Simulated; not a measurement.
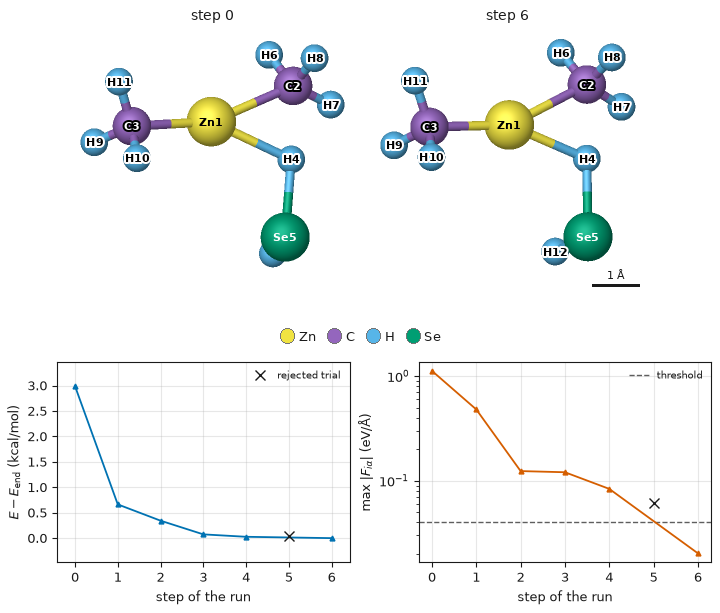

First and last geometry of a constrained relaxation of C₂H₈SeZn, with the history of the run. Style: ball-and-stick. Shown at a tilt.

The reaction that was planned forms Zn1–Se5, C2–H4 and breaks Zn1–C2, H4–Se5 (atoms numbered from 1 in input order).

Computed with an electronic-structure code, RKS PBE0-D4/def2-SVP. Set-up: held fixed: the distance between atoms 1 (Zn) and 5 (Se), the distance between atoms 2 (C) and 4 (H), the distance between atoms 1 (Zn) and 2 (C), the distance between atoms 4 (H) and 5 (Se), counting from 1; force threshold 0.04 eV/Å; at most 150 steps.

Did the run converge, and what did it change?

Answer. It converged. The energy falls by 2.99 kcal/mol in 5 accepted moves (6 points after the start). The largest force component left free by the constraints goes from 1.1 to 0.02 eV/Å. The line search rejected the trial step at point 5 of the run, counted from 0. The atom that moves furthest after the best rigid fit is H12 (0.29 Å). Largest moves by element: H 0.29 Å, Se 0.17 Å, Zn 0.15 Å, C 0.07 Å. Some distances before and after: Zn1–C3 2.012 → 1.943 Å, Zn1–H4 1.995 → 1.953 Å, Se5–H12 1.430 → 1.473 Å, C3–H10 1.085 → 1.101 Å. Among the angles between lasting bonds that change: Zn1–C2–H7 136.5° → 129.4°, C2–Zn1–C3 161.6° → 156.9°, Zn1–C2–H8 103.2° → 105.5°.

```
step  E − E(0), kcal/mol  largest force component, eV/Å      note
   0                0.00                         1.1242          
   1               -2.33                         0.4808          
   2               -2.65                         0.1238          
   3               -2.92                         0.1207          
   4               -2.96                         0.0837          
   5               -2.96                         0.0612  rejected
   6               -2.99                         0.0202
```

The PBE0-D4/def2-SVP run behind this (12 atoms in its input) took 17 s of wall time on 4 threads of AMD EPYC 7R13. Launch command: `dft run in.yaml --threads 4 --pin off --events-out ev --progress --plain --max-ram 41984MiB --backend cpu`. The host was shared, and the program was a development build.
